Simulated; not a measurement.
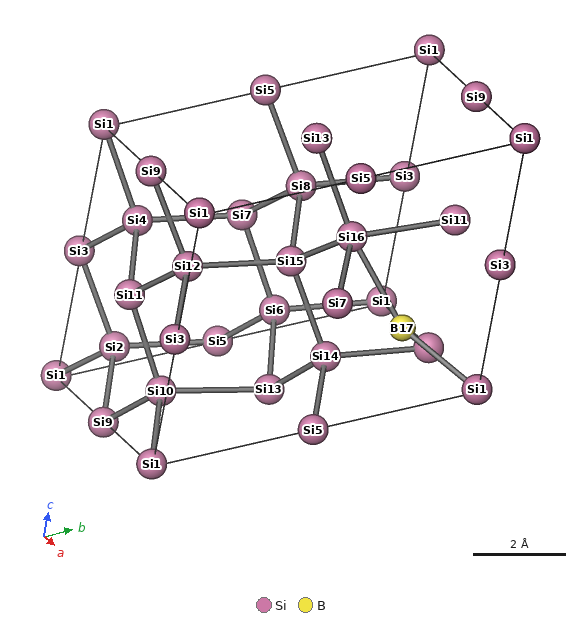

*The input geometry (ball-and-stick view of the cell of the calculation, seen slightly off an axis; atoms are numbered from 1 in the order of the input). An atom can appear more than once, as a periodic image.*

Near neighbours in the periodic cell (some may lie outside the picture): Si has 1 B at 2.12 to 2.29 Å and 4 Si at 2.33 to 2.42 Å; Si has 4 Si at 2.33 to 2.42 Å; B has 4 Si at 2.12 to 2.29 Å.

## Nudged elastic band, with input and output: Si$_{16}$B (part 1 of 3)

Si$_{16}$B (defect cell, 17 atoms in the cell), computed with DFT LDA, scalar-relativistic, plane waves, PAW, PAW set soft_1, spin-polarised.

The run did not end well. It belongs to a series of runs on one base structure; here: band between the two ends. Figures and captions count atoms from 1; the log counts them from 0 in places.

The input
```yaml
crystal:
  lattice:
    - [0.0, 5.43, 5.43]
    - [5.43, 0.0, 5.43]
    - [5.43, 5.43, 0.0]
  atoms:
    - { symbol: Si, position: [-0.00343985, -0.00340485, 0.01019704] }
    - { symbol: Si, position: [0.1213045, 0.12129519, 0.13249393] }
    - { symbol: Si, position: [-0.00458646, -0.00480591, 0.50684962] }
    - { symbol: Si, position: [0.11916683, 0.11877662, 0.63449532] }
    - { symbol: Si, position: [-0.00334042, 0.49443882, -0.00036372] }
    - { symbol: Si, position: [0.11896611, 0.6140816, 0.13067466] }
    - { symbol: Si, position: [0.00434817, 0.49282648, 0.50555507] }
    - { symbol: Si, position: [0.12684593, 0.62083455, 0.6267044] }
    - { symbol: Si, position: [0.49445081, -0.00327764, -0.0004978] }
    - { symbol: Si, position: [0.61393847, 0.11952151, 0.1302424] }
    - { symbol: Si, position: [0.4932876, 0.00408013, 0.50526405] }
    - { symbol: Si, position: [0.6210618, 0.12669908, 0.62655031] }
    - { symbol: Si, position: [0.50487316, 0.50544414, -0.016687] }
    - { symbol: Si, position: [0.62399812, 0.62405917, 0.12119114] }
    - { symbol: Si, position: [0.49951887, 0.49938384, 0.49392497] }
    - { symbol: Si, position: [0.63292475, 0.632592, 0.59883889] }
    - { symbol: B, position: [0.7917371, 0.79263465, 0.24406292] }
magnetization:
  spin_polarized: true
basis:
  ecutwfc: 420.0
kpoints:
  mp_grid: { grid: [2, 2, 2] }
hamiltonian:
  xc: lda
  pseudopotentials: { kind: paw, paw: { folder: soft_1 } }
scf:
  occupations: { method: fermi_dirac, width: 0.02 }
  lower_state_search: "off"
neb:
  images: 7
  f_tol: 0.05
  initial_path: idpp
  max_iterations: 39
  final_atoms:
    - { symbol: Si, position: [-0.00122286, 0.00530028, -0.00198624] }
    - { symbol: Si, position: [0.11554573, 0.1310707, 0.12833902] }
    - { symbol: Si, position: [-0.00506175, 0.00109051, 0.50087385] }
    - { symbol: Si, position: [0.11804673, 0.1260079, 0.62540928] }
    - { symbol: Si, position: [-0.00080896, 0.50433387, 0.00399178] }
    - { symbol: Si, position: [0.12152921, 0.63091913, 0.12947958] }
    - { symbol: Si, position: [-0.00105393, 0.49874283, 0.50383118] }
    - { symbol: Si, position: [0.11539492, 0.62839987, 0.63076581] }
    - { symbol: Si, position: [0.48841957, 0.0118245, 0.00602993] }
    - { symbol: Si, position: [0.62715479, 0.1330628, 0.12054728] }
    - { symbol: Si, position: [0.48951993, -0.00713014, 0.49178393] }
    - { symbol: Si, position: [0.6191029, 0.11847761, 0.62056391] }
    - { symbol: Si, position: [0.49651267, 0.50678058, 0.00576601] }
    - { symbol: Si, position: [0.62733749, 0.62872599, 0.12829383] }
    - { symbol: Si, position: [0.48876008, 0.50433541, 0.51223311] }
    - { symbol: Si, position: [0.6271492, 0.62140312, 0.63172479] }
    - { symbol: B, position: [0.45173744, 0.8309599, 0.333872] }
  order_check: true
```

Run on 2 threads of Arm Neoverse N1, 24 GiB of memory available, shared host.

Run as:
```bash
dft run input.yaml --threads 2 --pin off --max-ram 5120MiB --backend cpu --events-out ev --progress --plain --runs-dir out
```

The program's output
```
Warning: neb: disabling space-group detection — the band's intermediate images generally break the endpoint symmetry, so no spatial operation reduces the k-mesh or symmetrises the density, except that a semilocal band can use its path's symmetry ahead of convergence; time reversal is kept, so that k and −k are solved as one point where they differ and the mesh holds both, and exact exchange and, on two spinor components, a DFT+U term hold to it where the run has them: on two components no moment then forms, and a state that bears one, which a typed moment (crystal.atoms[].spin; refused beside efield: under a hybrid functional) reaches, can lie lower, under hf by electronvolts; crystal.symmetry.detect: false (a key that needs symmetry detection or time reversal refuses this as the deck is read) with time_reversal: false beside it drops time reversal too
Warning: [file] the record states the generating functional pbe (its physics header spells it `PBE`), which answers neither for hamiltonian.xc's functional nor for the lda family's — results may be inconsistent (PPs are generated against a specific XC)
Warning: [file] the record states the generating functional pbe (its physics header spells it `PBE`), which answers neither for hamiltonian.xc's functional nor for the lda family's — results may be inconsistent (PPs are generated against a specific XC)
Engine: dft, aarch64-unknown-linux-gnu
Pseudopotentials: kind: paw
Pseudopotential: Si, paw, valence charge 4, recommended cutoff 420 eV (normal), [file]
Pseudopotential: B, paw, valence charge 3, recommended cutoff 420 eV (normal), [file]
Functional definition: SPW92
  exchange = slater_x
  correlation = pw_c
parallel-image band execution: 2 concurrent image workers
NEB image 0
Crystal: 17 atoms, lattice volume = 320.206 Å³
Basis set: ecut = 420 eV, 6231 PW (Γ)
Bands: 51, of which v1, the nominal top of the filled ones, is band 34 counted from 1 (33 counted from 0)
Symmetry: 1 space group operations
k-points: 8
Non-local potential: Si, projectors of the file, l = 0: 2, l = 1: 2, l = 2: 1
Non-local potential: B, projectors of the file, l = 0: 2, l = 1: 2, l = 2: 1
PAW form: soft (Blöchl's): semilocal exchange-correlation on the pseudo side does not see the compensation charge
PAW frozen core: Si, regenerated for the run's functional, and the local potential with it (the file was generated under x = pbe(κ = 0.804, μ = 0.2195149727645171), c = pbe(β = 0.06672455060314922))
PAW frozen core: B, regenerated for the run's functional, and the local potential with it (the file was generated under x = pbe(κ = 0.804, μ = 0.2195149727645171), c = pbe(β = 0.06672455060314922))
PAW one-centre angular grid: Si, 110 points (default); XC on 64 Gauss nodes
PAW one-centre angular grid: B, 110 points (default); XC on 64 Gauss nodes
Initial density: superposition of atomic densities (chi_scale 0.1, normalization cell, long waves kept (reshape's long-wave potential 0.02 eV rms))
Initial wavefunctions: pseudopotential atomic-orbital guess
Functional: x = slater, c = lda
SCF iter   1: F=—  HF=-9885.793942 eV  |F-HF|=—  |Δ(HF+E_count)|=         —  Δρ=2.33e-2 (↑2.33e-2 ↓2.33e-2)  dr2=7.90e0  dr2_m=0.00e0  M=0.000 μB ∫|m|=0.000 μB  β_m=0.30  ethr=3.10e-3  ⟨swp⟩=9.2  Hψ=2397  notcnv=0  defer=31
preconditioner: auto → Resta (q_TF=auto, 2.102 Å⁻¹)  ε∞=5.4  [insulator: Δε(μ)=0.310 eV  Ē_g=8.092 eV  σ=0.020 eV  W_gap=1.00  n_scr=58 (ndim 8)  ℏωp=17.0 eV  f_vac=0.000  D(μ)=0.02/eV (n_scr^D=0)  ε∞_Penn≈5.4]
spin=Collinear: Resta preconditioning applied to the charge; magnetization (m = ρ↑ − ρ↓) channel mixes plain (no charge-response kernel on spin).
SCF iter   2: F=—  HF=-9884.653836 eV  |F-HF|=—  |Δ(HF+E_count)|=    1.14e0  Δρ=1.70e-2 (↑1.70e-2 ↓1.70e-2)  dr2=3.94e0  dr2_m=0.00e0  M=0.000 μB ∫|m|=0.000 μB  β_m=0.65  ethr=3.10e-3  ⟨swp⟩=2.1  Hψ=507  notcnv=0  defer=57
SCF iter   3: F=—  HF=-9883.440516 eV  |F-HF|=—  |Δ(HF+E_count)|=    1.21e0  Δρ=2.38e-3 (↑2.38e-3 ↓2.38e-3)  dr2=1.55e-1  dr2_m=0.00e0  M=0.000 μB ∫|m|=0.000 μB  β_m=0.63  ethr=3.10e-3  ⟨swp⟩=3.2  Hψ=654  notcnv=0  defer=57
SCF iter   4: F=—  HF=-9883.413937 eV  |F-HF|=—  |Δ(HF+E_count)|=   2.66e-2  Δρ=8.50e-4 (↑8.50e-4 ↓8.50e-4)  dr2=8.94e-3  dr2_m=0.00e0  M=0.000 μB ∫|m|=0.000 μB  β_m=0.82  ethr=2.31e-4  ⟨swp⟩=2.9  Hψ=566  notcnv=0  defer=82
SCF iter   5: F=—  HF=-9883.416152 eV  |F-HF|=—  |Δ(HF+E_count)|=   2.22e-3  Δρ=1.32e-4 (↑1.32e-4 ↓1.32e-4)  dr2=6.19e-4  dr2_m=0.00e0  M=0.000 μB ∫|m|=0.000 μB  β_m=0.82  ethr=1.33e-5  ⟨swp⟩=2.4  Hψ=592  notcnv=0  defer=82
SCF iter   6: F=—  HF=-9883.416104 eV  |F-HF|=—  |Δ(HF+E_count)|=   4.84e-5  Δρ=3.22e-5 (↑3.22e-5 ↓3.22e-5)  dr2=1.88e-5  dr2_m=0.00e0  M=0.000 μB ∫|m|=0.000 μB  β_m=0.90  ethr=9.24e-7  ⟨swp⟩=2.0  Hψ=520  notcnv=0  defer=82
SCF iter   7: F=—  HF=-9883.416081 eV  |F-HF|=—  |Δ(HF+E_count)|=   2.29e-5  Δρ=7.34e-6 (↑7.34e-6 ↓7.34e-6)  dr2=8.66e-7  dr2_m=0.00e0  M=0.000 μB ∫|m|=0.000 μB  β_m=0.89  ethr=2.81e-8  ⟨swp⟩=2.6  Hψ=651  notcnv=0  defer=82
SCF iter   8: F=-9883.416081 eV  HF=-9883.416081 eV  |F-HF|=8.13e-9  |Δ(HF+E_count)|=   3.75e-8  Δρ=1.41e-6 (↑1.41e-6 ↓1.41e-6)  dr2=3.86e-8  dr2_m=0.00e0  M=0.000 μB ∫|m|=0.000 μB  ethr=1.49e-10  ⟨swp⟩=4.9  Hψ=1278  notcnv=0
SCF 1 converged in 8 iterations: F = -9883.416081 eV  dr2 = 3.86e-8
  greatest PAW one-centre occupation: 0.649 electrons in one spin orbital (limit 2), on the Si atom at site 12 (counted from 0), in its partial waves of l = 0
NSCF: frozen V_eff on 8 k-points
NEB image 8
SCF iter   1: F=—  HF=-9885.791934 eV  |F-HF|=—  |Δ(HF+E_count)|=         —  Δρ=2.33e-2 (↑2.33e-2 ↓2.33e-2)  dr2=7.89e0  dr2_m=0.00e0  M=0.000 μB ∫|m|=0.000 μB  β_m=0.30  ethr=3.10e-3  ⟨swp⟩=8.9  Hψ=2324  notcnv=0  defer=31
preconditioner: auto → Resta (q_TF=auto, 2.102 Å⁻¹)  ε∞=5.4  [insulator: Δε(μ)=0.293 eV  Ē_g=8.093 eV  σ=0.020 eV  W_gap=1.00  n_scr=58 (ndim 8)  ℏωp=17.0 eV  f_vac=0.000  D(μ)=0.03/eV (n_scr^D=0)  ε∞_Penn≈5.4]
spin=Collinear: Resta preconditioning applied to the charge; magnetization (m = ρ↑ − ρ↓) channel mixes plain (no charge-response kernel on spin).
SCF iter   2: F=—  HF=-9884.653832 eV  |F-HF|=—  |Δ(HF+E_count)|=    1.14e0  Δρ=1.71e-2 (↑1.71e-2 ↓1.71e-2)  dr2=3.94e0  dr2_m=0.00e0  M=0.000 μB ∫|m|=0.000 μB  β_m=0.65  ethr=3.10e-3  ⟨swp⟩=2.0  Hψ=506  notcnv=0  defer=56
SCF iter   3: F=—  HF=-9883.439984 eV  |F-HF|=—  |Δ(HF+E_count)|=    1.21e0  Δρ=2.36e-3 (↑2.36e-3 ↓2.36e-3)  dr2=1.53e-1  dr2_m=0.00e0  M=0.000 μB ∫|m|=0.000 μB  β_m=0.63  ethr=3.10e-3  ⟨swp⟩=3.2  Hψ=654  notcnv=0  defer=56
SCF iter   4: F=—  HF=-9883.414051 eV  |F-HF|=—  |Δ(HF+E_count)|=   2.59e-2  Δρ=8.50e-4 (↑8.50e-4 ↓8.50e-4)  dr2=8.95e-3  dr2_m=0.00e0  M=0.000 μB ∫|m|=0.000 μB  β_m=0.82  ethr=2.28e-4  ⟨swp⟩=3.0  Hψ=567  notcnv=0  defer=82
SCF iter   5: F=—  HF=-9883.416250 eV  |F-HF|=—  |Δ(HF+E_count)|=   2.20e-3  Δρ=1.32e-4 (↑1.32e-4 ↓1.32e-4)  dr2=6.30e-4  dr2_m=0.00e0  M=0.000 μB ∫|m|=0.000 μB  β_m=0.82  ethr=1.34e-5  ⟨swp⟩=2.4  Hψ=588  notcnv=0  defer=82
SCF iter   6: F=—  HF=-9883.416204 eV  |F-HF|=—  |Δ(HF+E_count)|=   4.60e-5  Δρ=3.20e-5 (↑3.20e-5 ↓3.20e-5)  dr2=1.86e-5  dr2_m=0.00e0  M=0.000 μB ∫|m|=0.000 μB  β_m=0.90  ethr=9.40e-7  ⟨swp⟩=2.0  Hψ=520  notcnv=0  defer=82
SCF iter   7: F=—  HF=-9883.416182 eV  |F-HF|=—  |Δ(HF+E_count)|=   2.23e-5  Δρ=7.34e-6 (↑7.34e-6 ↓7.34e-6)  dr2=8.86e-7  dr2_m=0.00e0  M=0.000 μB ∫|m|=0.000 μB  β_m=0.89  ethr=2.78e-8  ⟨swp⟩=2.6  Hψ=651  notcnv=0  defer=82
SCF iter   8: F=-9883.416182 eV  HF=-9883.416182 eV  |F-HF|=8.75e-9  |Δ(HF+E_count)|=   3.11e-8  Δρ=1.42e-6 (↑1.42e-6 ↓1.42e-6)  dr2=3.96e-8  dr2_m=0.00e0  M=0.000 μB ∫|m|=0.000 μB  ethr=1.49e-10  ⟨swp⟩=4.8  Hψ=1284  notcnv=0
SCF 2 converged in 8 iterations: F = -9883.416182 eV  dr2 = 3.96e-8
  greatest PAW one-centre occupation: 0.648 electrons in one spin orbital (limit 2), on the Si atom at site 11 (counted from 0), in its partial waves of l = 0
NSCF: frozen V_eff on 8 k-points
NEB end point (image 0): max|allowed force component| = 2.950e-2 eV/Å (the criterion of neb.relax_end_points is 1.000e-2)
NEB end point (image 8): max|allowed force component| = 2.106e-2 eV/Å (the criterion of neb.relax_end_points is 1.000e-2)
NEB image 1
SCF iter   1: F=—  HF=-9885.467095 eV  |F-HF|=—  |Δ(HF+E_count)|=         —  Δρ=2.28e-2 (↑2.28e-2 ↓2.28e-2)  dr2=6.89e0  dr2_m=0.00e0  M=0.000 μB ∫|m|=0.000 μB  β_m=0.30  ethr=3.10e-3  ⟨swp⟩=10.6  Hψ=2514  notcnv=0  defer=18
preconditioner: auto → Resta (q_TF=auto, 2.102 Å⁻¹)  ε∞=5.4  [insulator: Δε(μ)=0.108 eV  Ē_g=8.053 eV  σ=0.020 eV  W_gap=0.87  n_scr=58 (ndim 8)  ℏωp=17.0 eV  f_vac=0.000  D(μ)=1.47/eV (n_scr^D=0)  ε∞_Penn≈5.4]
[...]
spin=Collinear: Resta preconditioning applied to the charge; magnetization (m = ρ↑ − ρ↓) channel mixes plain (no charge-response kernel on spin).
  greatest PAW one-centre occupation: 0.647 electrons in one spin orbital (limit 2), on the Si atom at site 12 (counted from 0), in its partial waves of l = 0
NEB image 2
preconditioner: auto → Kerker (q_TF=auto, 2.102 Å⁻¹)  [metal: Δε(μ)=0.040 eV  Ē_g=8.040 eV  σ=0.020 eV  W_gap=0.46  n_scr=58 (ndim 8)  ℏωp=17.0 eV  f_vac=0.000  D(μ)=5.99/eV (n_scr^D=26)]
spin=Collinear: Kerker preconditioning applied to the charge; magnetization (m = ρ↑ − ρ↓) channel mixes plain (no charge-response kernel on spin).
preconditioner: auto → Resta (q_TF=auto, 2.102 Å⁻¹)  ε∞=5.5  [insulator: Δε(μ)=0.052 eV  Ē_g=8.002 eV  σ=0.020 eV  W_gap=0.57  n_scr=58 (ndim 8)  ℏωp=17.0 eV  f_vac=0.000  D(μ)=5.17/eV (n_scr^D=26)  ε∞_Penn≈5.5]
spin=Collinear: Resta preconditioning applied to the charge; magnetization (m = ρ↑ − ρ↓) channel mixes plain (no charge-response kernel on spin).
  greatest PAW one-centre occupation: 0.646 electrons in one spin orbital (limit 2), on the Si atom at site 12 (counted from 0), in its partial waves of l = 0
NEB image 3
preconditioner: auto → Resta (q_TF=auto, 2.102 Å⁻¹)  ε∞=5.5  [insulator: Δε(μ)=0.294 eV  Ē_g=8.046 eV  σ=0.020 eV  W_gap=1.00  n_scr=58 (ndim 8)  ℏωp=17.0 eV  f_vac=0.000  D(μ)=0.02/eV (n_scr^D=0)  ε∞_Penn≈5.5]
spin=Collinear: Resta preconditioning applied to the charge; magnetization (m = ρ↑ − ρ↓) channel mixes plain (no charge-response kernel on spin).
```

The LDA path search behind this (17 atoms in its input) lasted 29 min of wall time on 2 threads of Arm Neoverse N1. The machine was shared, and the program was a development build.
